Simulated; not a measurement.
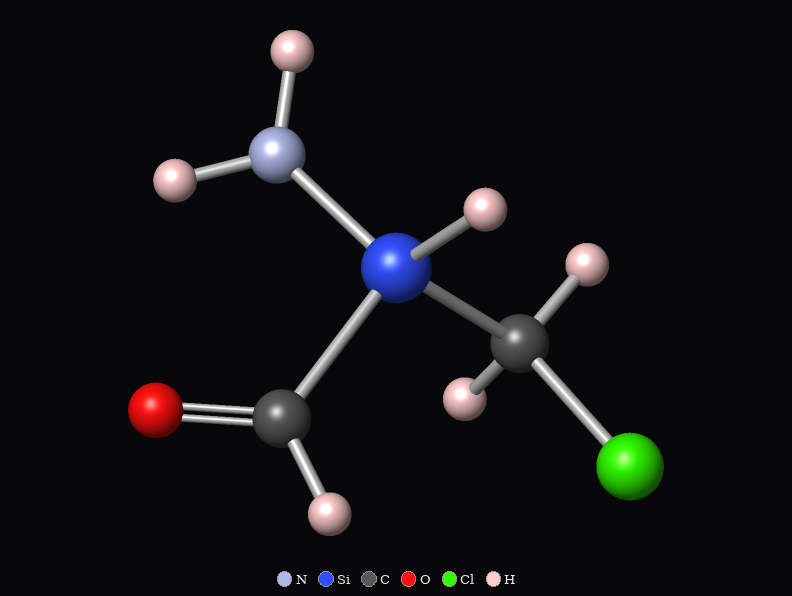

Source: calculation with the program.

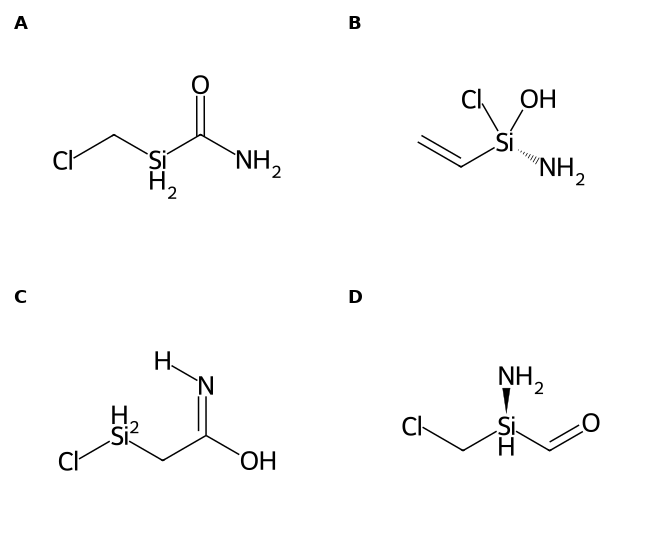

### The first picture shows one of the molecules drawn in the second. Which?

D, `N[Si@@H](C=O)CCl`.

Run times: 4 timed runs behind this (inputs of 12 atoms) took 2 to 30 s of wall time each, on one NVIDIA H100 GPU, with 2 threads of AMD EPYC 7R13. The hosts and some GPUs were shared, so the times are rough. The program was a development build.
